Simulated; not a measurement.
## Single-point calculation, with input and output: SiH₂SBrF

SiH₂SBrF, computed with revPBE0/pcseg-1, RKS, dispersion D3(BJ).

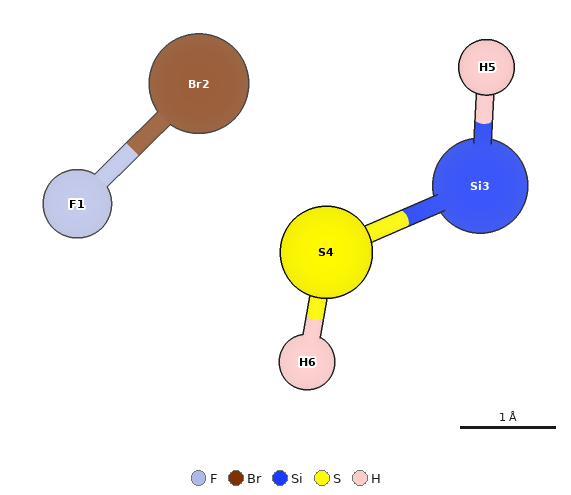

**Figure 1.** The structure as given in the input (ball-and-stick view, seen at a tilt; atoms are numbered from 1 in the order of the input).

## Results in brief

```csv
quantity,value
outcome,converged
total energy,−3362.075346 hartree
SCF energy,−3362.061275 hartree
dispersion energy,−0.014071 hartree
basis functions,87
SCF solution under orbital rotations,stable
hardware,"1 thread of Intel Xeon @ 2.50GHz (Skylake/Cascade Lake), 189 GiB of memory available, shared host"
wall time,6.3 s
peak memory,0.18 GiB
```

## The input
```yaml
crystal:
  periodic: [false, false, false]
  atoms:
    - {symbol: F, position_ang: [0.000000, 0.000000, -0.899970]}
    - {symbol: Br, position_ang: [0.000000, 0.000000, 0.899970]}
    - {symbol: Si, position_ang: [2.753510, -0.983320, 2.274820]}
    - {symbol: S, position_ang: [1.982860, -2.125300, 0.669650]}
    - {symbol: H, position_ang: [1.825370, -1.731060, 3.226170]}
    - {symbol: H, position_ang: [2.726450, -1.576150, -0.308480]}
basis:
  gaussian:
    orbitals: pcseg-1.json
hamiltonian:
  xc: {name: revPBE0}
  dispersion: d3bj
```

Launch command:
```bash
dft run in.yaml --threads 1 --pin off --max-ram 2610MiB --events-out events.jsonl --progress --plain --runs-dir runs
```

## What the program printed
```
Functional definition: revPBE0
  name "revPBE0"
  parameter a = 0.25
  parameter kappa = 1.245
  parameter beta = 0.06672455060314922
  exchange = (1 - a)*pbe_x(kappa = kappa, mu = beta*pi^2/3) + a*exact_x
  correlation = pbe_c(beta = beta)
809 factors; integrals over basis functions are off by at most 1.0e-3 eV
mean field evaluation 1: about -91484.5212 eV, gradient 2.8e1 eV
mean field evaluation 2: about -91481.3260 eV, gradient 5.0e1 eV
mean field evaluation 4: about -91486.2387 eV, gradient 1.7e0 eV
mean field evaluation 8: about -91486.3477 eV, gradient 2.5e-1 eV
mean field evaluation 16: about -91486.3479 eV, gradient 5.1e-5 eV
mean field -91486.34791115 eV, -3362.0612740610 hartree, gradient 5.1e-5 eV, S^2 0.000000; 0 other end points of the search recorded, 0 dependent functions left out
reference -91486.34794223 eV, -3362.0612752031 hartree; 38, 38 occupied and 49, 49 virtual orbitals, 809 factors
Total energy: -91486.73082497 eV, -3362.0753458841 hartree
```
